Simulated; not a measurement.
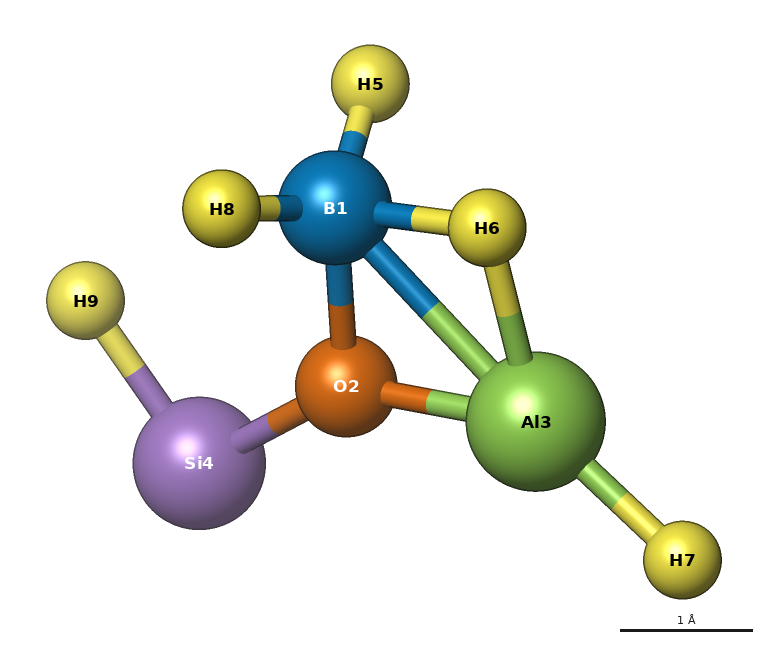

Atoms carry their numbers in the input. The species has charge +1 and is a spin singlet. The computed structure is the end point of a PBE0-D4/def2-TZVP optimisation. No frequency run is at hand to confirm it as a minimum.

What are the angles B1–O2–Al3, B1–O2–Si4, B1–Al3–O2, B1–H6–Al3, O2–B1–Al3, O2–B1–H5, O2–B1–H6, O2–Al3–H6, O2–Al3–H7, O2–Si4–H9, Al3–B1–H5, Al3–B1–H6?

| angle | degrees |
| --- | --- |
| B1–O2–Al3 | 84.8 |
| B1–O2–Si4 | 127.2 |
| B1–Al3–O2 | 44.6 |
| B1–H6–Al3 | 93.3 |
| O2–B1–Al3 | 50.5 |
| O2–B1–H5 | 112.6 |
| O2–B1–H6 | 98.3 |
| O2–Al3–H6 | 83.6 |
| O2–Al3–H7 | 140.2 |
| O2–Si4–H9 | 91.6 |
| Al3–B1–H5 | 116.9 |
| Al3–B1–H6 | 47.8 |

Timing: the PBE0-D4/def2-TZVP run behind this (9 atoms in its input) took 29 s of wall time on 2 threads of Intel Xeon 6975P-C. The host was shared, so the time is rough. The program was a development build.
